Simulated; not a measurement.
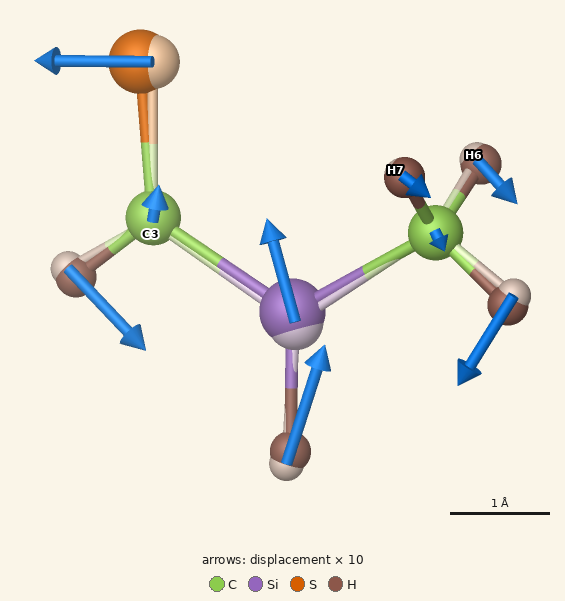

This is a relaxation of C2H5SSi (charge +1). The starting structure is drawn faded, the final one solid; blue arrows show the displacements, magnified 10 times. The two geometries are superimposed by the best rigid fit.

The picture is a ball-and-stick view, seen at a tilt.

The run was meant to prepare an end point of a later path (hydrogen shift) calculation, from a guessed geometry; whether the relaxed structure still is that end point isn't judged here.

Theory: RHF/STO-3G.

The input:
```yaml
crystal:
  periodic: [false, false, false]
  atoms:
    - { symbol: C, position_ang: [0.02911, 0.1345, -1.42972] }
    - { symbol: Si, position_ang: [-0.20208, -0.76741, 0.19132] }
    - { symbol: C, position_ang: [0.06779, 0.2267, 1.76573] }
    - { symbol: S, position_ang: [0.47772, 1.80391, 1.70025] }
    - { symbol: H, position_ang: [-0.1513, -0.50824, -2.29444] }
    - { symbol: H, position_ang: [-0.64985, 0.98762, -1.50646] }
    - { symbol: H, position_ang: [1.04399, 0.52993, -1.52013] }
    - { symbol: H, position_ang: [-0.56931, -2.16582, 0.35118] }
    - { symbol: H, position_ang: [-0.04607, -0.24118, 2.74226] }
total_charge: 1
basis:
  gaussian: { orbitals: STO-3G }
hamiltonian:
  xc: hf
relax:
  f_tol: 0.02
  max_steps: 50
```

Run as
```bash
dft run input.yaml --threads 1 --pin off --max-ram 2048MiB --backend cpu --events-out ev --progress --plain --runs-dir out
```

Q: Describe the change and its energy.

A: The largest moves after the best rigid fit, 0.13 Å, are those of S4 and H8. Largest moves by element: H 0.13 Å, S 0.13 Å, Si 0.11 Å, C 0.04 Å. Among the contacts that change: Si2–C3 1.881 → 1.812 Å, C3–S4 1.631 → 1.596 Å, C1–Si2 1.869 → 1.844 Å, Si2–H8 1.455 → 1.433 Å. Bond angles that change, for instance: C1–Si2–H8 126.2° → 119.3°, Si2–C3–H9 120.6° → 114.2°, C1–Si2–C3 116.9° → 122.1°. After 7 geometry steps the energy has fallen by 0.196 eV. The largest force component goes from 1.9 to 0.0025 eV/Å.

Limits of the set-up: STO-3G is a minimal basis, so the numbers are rough.

Timing: the run behind this (9 atoms in its input) took 2.4 s on one thread of AMD EPYC 9R45 (Zen 5), with a peak memory of 0.12 GiB. The host was shared, and the program was a development build.
